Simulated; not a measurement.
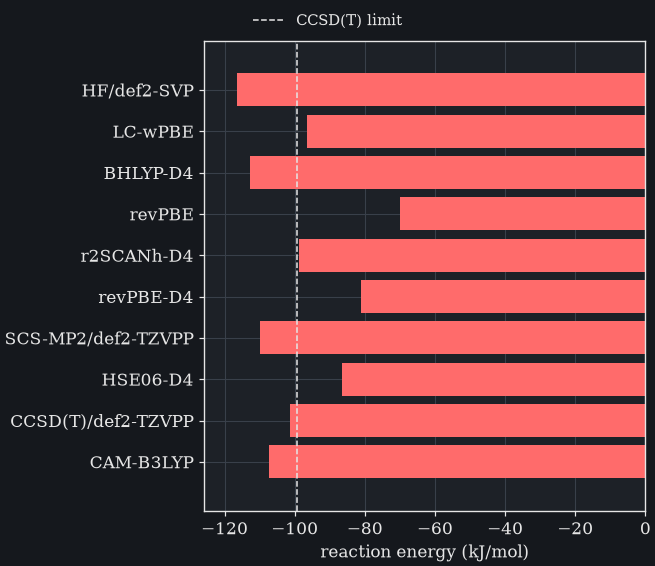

Electronic reaction energy of GaSiH₅S (S[SiH2][GaH2]) + SiH₄O₂ (O[SiH2]O) → Si₂H₆SO₂ (O[SiH2]O[SiH2]S) + GaH₃ ([GaH3]) (SMILES in brackets) at several levels (functionals in def2-TZVPP unless a basis is named), isolated molecules at PBE0-D4 triple-zeta geometries, minima by their frequencies, no zero-point or thermal terms. The line is frozen-core CCSD(T) at the basis limit (MP2 extrapolated from triple and quadruple zeta, plus CCSD(T) less MP2 in a smaller set). No dispersion term is added to LC-wPBE, revPBE and CAM-B3LYP. The distance of HF/def2-SVP, SCS-MP2/def2-TZVPP and CCSD(T)/def2-TZVPP to the limit includes basis error.

### Which level comes closest to the line (CCSD(T) limit), and which misses most?

Closest r2SCANh-D4 (−98.7 kJ/mol), against −99.4 kJ/mol; farthest revPBE (−69.9 kJ/mol).

### Give the values.

| level | kJ/mol | less CCSD(T) limit |
| --- | --- | --- |
| HF/def2-SVP | −116.5 | −17.0 |
| LC-wPBE | −96.5 | 2.9 |
| BHLYP-D4 | −112.7 | −13.2 |
| revPBE | −69.9 | 29.5 |
| r2SCANh-D4 | −98.7 | 0.7 |
| revPBE-D4 | −81.2 | 18.2 |
| SCS-MP2/def2-TZVPP | −109.9 | −10.4 |
| HSE06-D4 | −86.6 | 12.9 |
| CCSD(T)/def2-TZVPP | −101.3 | −1.9 |
| CAM-B3LYP | −107.4 | −7.9 |
| CCSD(T) limit | −99.4 | 0.0 |

Caveats: no scalar relativity up to krypton; outer-core shells are correlated without core-valence functions, which makes the correlated values less sure; one conformer of each flexible molecule.
